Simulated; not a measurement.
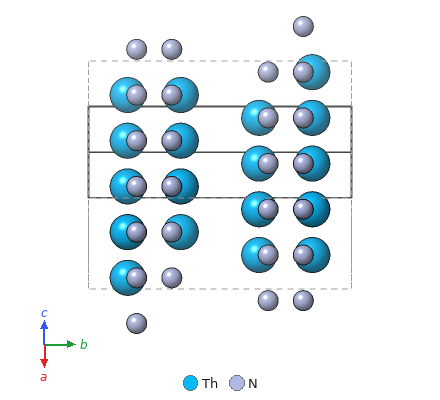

The structure, seen along [101]; the drawing may span several cells.

Given this structure, coordinates from a relaxation at fixed volume with the program, DFT PBE, scalar-relativistic, plane waves, PAW; the starting structure was generated, so it need not be a known form of this composition, written in its standard cell:

```yaml
crystal:
  lattice:
    - [3.46658, 0.00000, 0.00000]
    - [0.00000, 14.11655, 0.00000]
    - [0.00000, 0.00000, 3.46979]
  atoms:
    - { symbol: Th, position: [0.50000, 0.64908, 0.25000] }
    - { symbol: Th, position: [0.00000, 0.85092, 0.75000] }
    - { symbol: N, position: [0.50000, 0.81673, 0.25000] }
    - { symbol: N, position: [0.00000, 0.68327, 0.75000] }
    - { symbol: Th, position: [0.00000, 0.14908, 0.25000] }
    - { symbol: Th, position: [0.50000, 0.35092, 0.75000] }
    - { symbol: N, position: [0.00000, 0.31673, 0.25000] }
    - { symbol: N, position: [0.50000, 0.18327, 0.75000] }
```

> Predict the [101] zone-axis pattern (200 kV, kinematic, B = 0.5 Å²).

The spots form a centred rectangular net whose two shortest vectors correspond to d = 7.06 Å and 2.42 Å, 80.1° apart. They are 0 2 0 and 1 1 -1. The pattern has symmetry 2mm. The lattice centring (C) removes all reflections that break h + k = 2n.

Strongest reflections with d > 0.80 Å, one of each family (|F|² from tabulated Gaussian fits of the electron scattering factors, times a small damping for the curvature of the Ewald sphere):

```csv
hkl,d (Å),I (strongest = 100)
0 4 0,3.529,100
1 1 -1,2.416,69
0 6 0,2.353,61
1 5 -1,1.851,52
0 2 0,7.058,42
2 0 -2,1.226,22
```

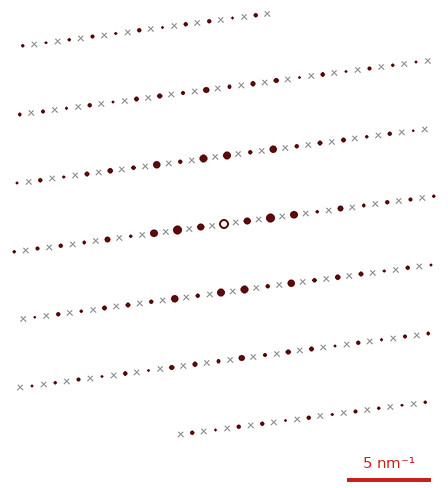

Calculated pattern, seen from the source side with [101] pointing towards the source; crosses mark the places of extinct reflections.

Time and hardware: the PBE fixed-volume relaxation behind this (4 atoms in its input) took 85 s on 2 threads of Arm Neoverse V1. Command: `dft run input.yaml --threads 2 --pin off --max-ram 3072MiB --backend cpu --events-out ev --progress --plain --runs-dir out`. The host was shared with other jobs. The program was a development build.
